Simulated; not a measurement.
**Geometry relaxation of Hf4S8O (part 1 of 4)**

Hf4S8O (slab, 13 atoms in the cell), computed with DFT PBE+D3(BJ), scalar-relativistic, plane waves, PAW, PAW set soft_1, spin-polarised.

The input holds or restrains some coordinates. Forces given for the steps count only the free coordinates.

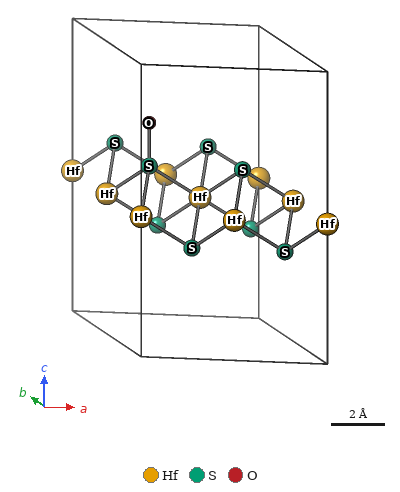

Figure 1. The starting structure (ball-and-stick view of the cell of the calculation, with the vacuum cut short, seen slightly off an axis). An atom can appear more than once, as a periodic image.

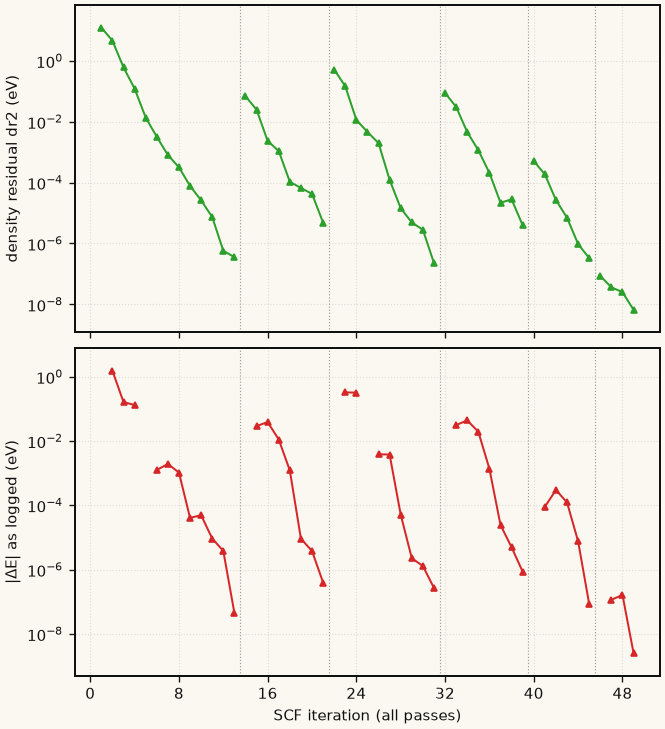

Figure 2. Convergence of the self-consistent field: density residual dr2 and size of the energy change against the SCF iteration. The dotted lines part the SCF passes of the relaxation: geometry steps, rejected trials and re-solves on a re-selected basis. The 6 passes take 4 to 13 iterations each, 49 in all.

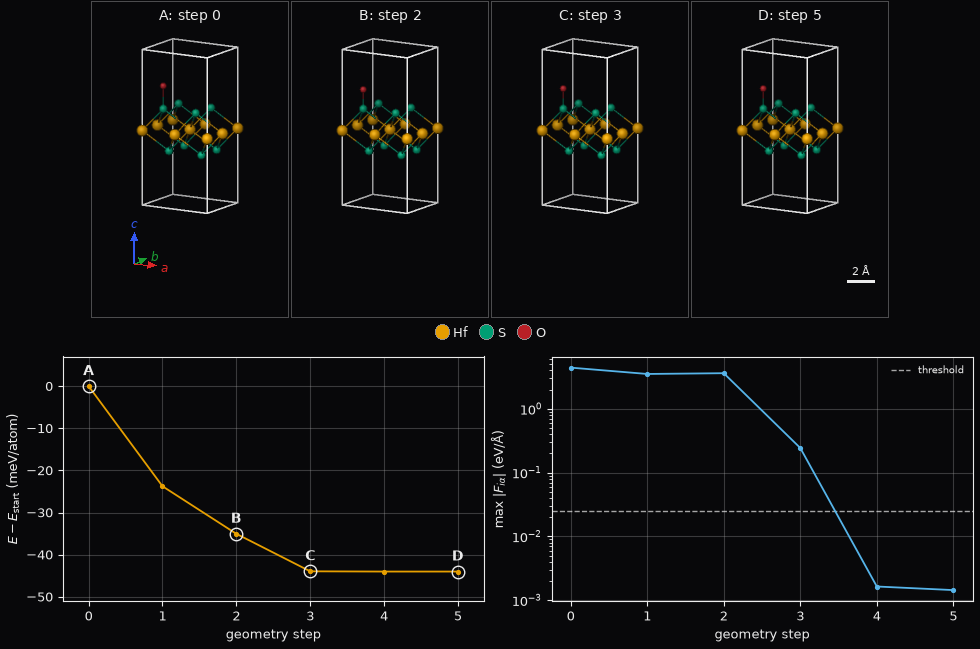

Figure 3. Frames of the restrained relaxation (ball-and-stick view of the cell of the calculation, with the vacuum cut short, seen slightly off an axis) above the curves, on which the letters mark them (the first geometry is step 0 here and step 1 in the log).

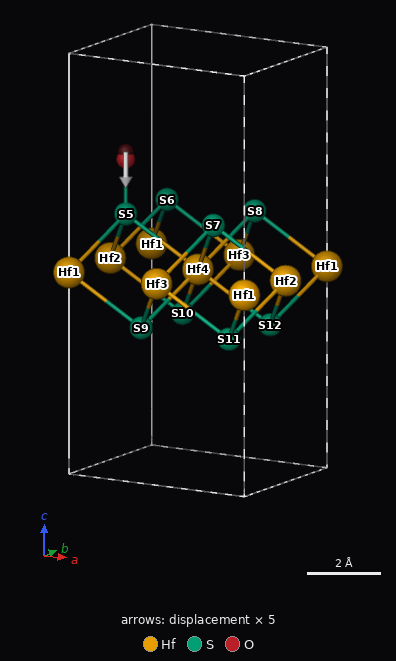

Figure 4. Start (faint) and end (solid) with the displacements as white arrows, magnified 5 times (ball-and-stick view of the cell of the calculation, with the vacuum cut short, seen slightly off an axis). The atom that moves furthest is O13 (0.21 Å). S and Hf stay in place. The cell doesn't change. Distances before and after: S5–O13 1.720 → 1.514 Å. The energy falls by 44.0 meV per atom in 5 geometry steps. The largest force component goes from 4.4 to 0.0014 eV/Å. (Atoms are counted from 1 in the order of the input.)

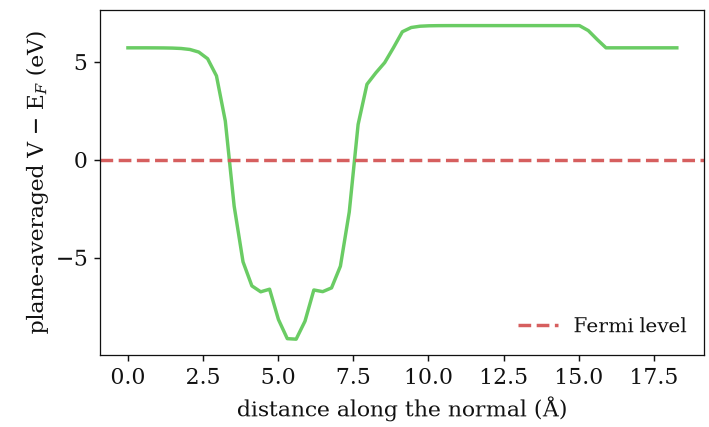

Figure 5. Plane average of the electrostatic potential energy of an electron across the cell, from the Fermi level. The vacuum level lies 6.86 eV above the Fermi level on the upper side and 5.72 eV on the lower.

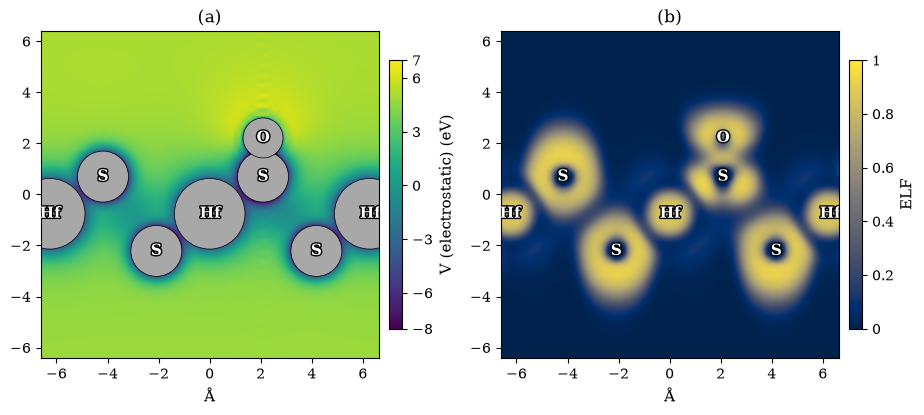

Figure 6. (a) electrostatic potential energy of an electron; (b) electron localisation function on the (110) plane of the calculation cell, a cut from vacuum to vacuum. Grey discs, where drawn, cover atomic cores. The section cuts through Hf, S and O sites. Hf–S (2.55 Å): the ELF is about 0.40 at the midpoint. The strong features right at Hf lie inside the PAW spheres (semicore, d or f shells) and say nothing about bonding. In a PAW calculation such maps are meaningful between the atoms, not at the nuclei.

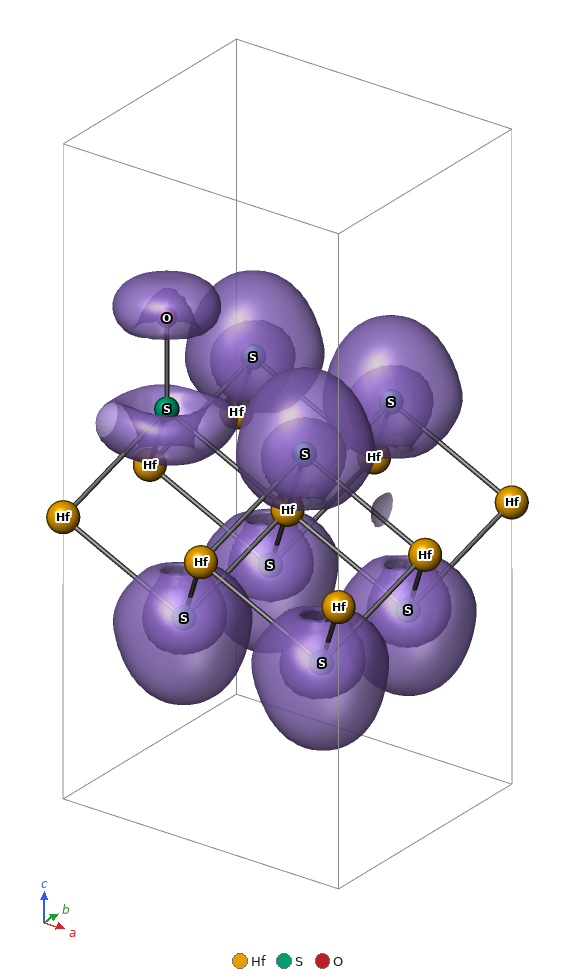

Figure 7. Isosurface of the ELF at 0.8 (purple), seen slightly off an axis. Core shells and regions of very low density are left out. Sticks mark near contacts. Along the contacts the grid gives the following. S–O (1.51 Å): the ELF peaks at about 0.75 between the atoms (a shared but strongly polarised pair). Hf–S (2.55 Å): the ELF is about 0.40 at the midpoint.

These pictures come from the run below.

The input
```yaml
crystal:
  lattice:
    - [7.2368783256, 1.0e-10, 0.0]
    - [-3.6184391629, 6.267320474, 0.0]
    - [0.0, 0.0, 18.4110910079]
  atoms:
    - { symbol: Hf, position: [0.0, 0.0, 0.2963184258] }
    - { symbol: Hf, position: [0.0, 0.5, 0.2963184258] }
    - { symbol: Hf, position: [0.5, 0.0, 0.2963184258] }
    - { symbol: Hf, position: [0.5, 0.5, 0.2963184258] }
    - { symbol: S, position: [0.1666666667, 0.3333333333, 0.3753765057] }
    - { symbol: S, position: [0.1666666667, 0.8333333333, 0.3753765057] }
    - { symbol: S, position: [0.6666666667, 0.3333333333, 0.3753765057] }
    - { symbol: S, position: [0.6666666667, 0.8333333333, 0.3753765057] }
    - { symbol: S, position: [0.3333333333, 0.1666666667, 0.2172603459] }
    - { symbol: S, position: [0.3333333333, 0.6666666667, 0.2172603459] }
    - { symbol: S, position: [0.8333333333, 0.1666666667, 0.2172603459] }
    - { symbol: S, position: [0.8333333333, 0.6666666667, 0.2172603459] }
    - { symbol: O, position: [0.1666666667, 0.3333333333, 0.4687984544], spin: 2.0 }
basis:
  ecutwfc: 420
kpoints:
  mp_grid: { grid: [6, 6, 1] }
hamiltonian:
  xc: pbe
  pseudopotentials: { kind: paw, paw: { folder: soft_1 } }
  dispersion: d3bj
scf:
  occupations: { method: gaussian, width: 0.05 }
output:
  forces: true
  eigenvalues: true
  populations: true
  write_density: true
  write_potential: true
  elf: true
  volumetric_format: npy
magnetization:
  spin_polarized: true
relax:
  adjacent_minimum: "off"
  f_tol: 0.025
  max_steps: 16
  constraints:
    - { sites: [0, 1, 2, 3, 4, 5, 6, 7, 8, 9, 10, 11] }
    - { sites: [12], fix: xy }
efield:
  axis: 3
  dipole_correction: true
  ramp_width: 0.04
```

Run as:
```bash
dft run input.yaml --threads 4 --pin off --max-ram 12288MiB --backend cpu --events-out ev --progress --plain --runs-dir out
```

Log
```
Engine: dft, aarch64-unknown-linux-gnu
Pseudopotentials: kind: paw
Pseudopotential: Hf, paw, valence charge 26, recommended cutoff 420 eV (normal), [file]
Pseudopotential: S, paw, valence charge 6, recommended cutoff 420 eV (normal), [file]
Pseudopotential: O, paw, valence charge 6, recommended cutoff 420 eV (normal), [file]
Functional definition: PBE
  parameter kappa = 0.804
  parameter beta = 0.06672455060314922
  exchange = pbe_x(kappa = kappa, mu = beta*pi^2/3)
  correlation = pbe_c(beta = beta)
Crystal: 13 atoms, lattice volume = 835.050 Å³
Basis set: ecut = 420 eV, 16249 PW (Γ), exchange–correlation on 100×100×250 points (8 copies of the dense FFT grid, shifted against one another)
Bands: 96, of which v1, the nominal top of the filled ones, is band 79 counted from 1 (78 counted from 0)
Symmetry: 6 space group operations
k-points: 7 of 36 (time reversal used)
Non-local potential: Hf, projectors of the file, l = 0: 3, l = 1: 2, l = 2: 2, l = 3: 3
Non-local potential: S, projectors of the file, l = 0: 2, l = 1: 2, l = 2: 1
Non-local potential: O, projectors of the file, l = 0: 2, l = 1: 2, l = 2: 1
PAW form: soft (Blöchl's): semilocal exchange-correlation on the pseudo side does not see the compensation charge
PAW one-centre angular grid: Hf, 590 points (default); XC on 64 Gauss nodes
PAW one-centre angular grid: S, 110 points (default); XC on 64 Gauss nodes
PAW one-centre angular grid: O, 110 points (default); XC on 64 Gauss nodes
Initial density: superposition of atomic densities (neutral atoms: chi_scale 0, normalization atom)
Starting moments: Σ|m| = 2 μB on 1 of 13 sites
Initial wavefunctions: pseudopotential atomic-orbital guess
Functional: x = pbe(κ = 0.804, μ = 0.2195149727645171), c = pbe(β = 0.06672455060314922)
```

Timing: a run of the PBE+D3(BJ) relaxation behind this (13 atoms in its input) needed 5.5 min (wall time) on 4 threads of Arm Neoverse V2, with a peak memory of 2.3 GiB. The host was shared, so the time is rough. The program was a development build.
